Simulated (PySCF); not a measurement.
**Single-point calculation, with input and output: SiH₃ (charge +1)**

The run: single-point calculation of SiH₃, charge +1. Method and program: RKS LDA/def2-TZVPP (PySCF 2.14.0).

The geometry comes from this level: PBE0-D4/def2-TZVPP.

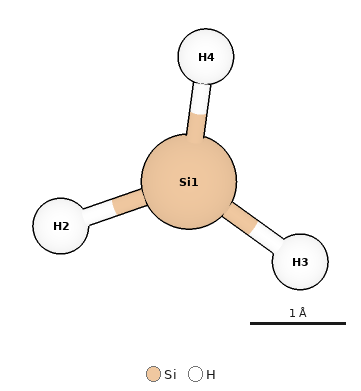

*The input geometry (ball-and-stick view, seen at a tilt; atoms are numbered from 1 in the order of the input).*

Bond lengths as drawn: H–Si 1.47 Å.

Summary

- outcome: converged
- total energy: −7883.9363 eV
- hardware: 2 threads of Intel Xeon @ 2.50GHz (Skylake/Cascade Lake), 12 GiB of memory available, shared host
- wall time: 2.6 s (CPU time 6.1 s)
- peak memory: 1.1 GiB

Input
```python
import json, numpy as np
from pyscf import gto, scf, dft, mp, cc, lib
mol = gto.M(atom="""
Si     0.000017     0.000005     0.000126
H     -0.116768     1.466816     0.036512
H     -1.199328    -0.837984     0.160876
H      1.316084    -0.628814    -0.197494
""", basis='def2-TZVPP', charge=1, spin=0, verbose=3, max_memory=4000)
def mean_field(mol):
    mf = dft.RKS(mol, xc='lda,pw').density_fit()
    mf.grids.level = 3
    mf.conv_tol = 1e-10; mf.chkfile = None; mf.max_cycle = 100
    return mf
last = {}
def solved(mol):
    mf = mean_field(mol); mf.kernel(last.get('dm'))
    if not mf.converged: mf = mf.newton().run(mf.mo_coeff, mf.mo_occ).undo_soscf()
    assert mf.converged
    last['dm'] = mf.make_rdm1()
    return mf
out = {}
def energy(mol, gradient=False):
    mf = out['mf'] = solved(mol)
    e = mf.e_tot
    out.update(e=e, ref=mf.e_tot)
    if not gradient: return e
    return e, mf.nuc_grad_method().kernel()
print('Total energy: %.8f Eh' % energy(mol))
mf = out.pop('mf')
out['dipole'] = mf.dip_moment(unit='Debye').tolist()
out['x'] = mol.atom_coords(unit='angstrom').tolist()
json.dump(out, open('result.json', 'w'))
```

Command:
```bash
OMP_NUM_THREADS=2 python input.py
```

Log
```
converged SCF energy = -289.729314437291
Total energy: -289.72931444 Eh
WARN: System has nonzero charge 1; the dipole moment is origin-dependent.
Location of origin: [0. 0. 0.]
Dipole moment(X, Y, Z, Debye):  0.00011,  0.00002,  0.00079
```
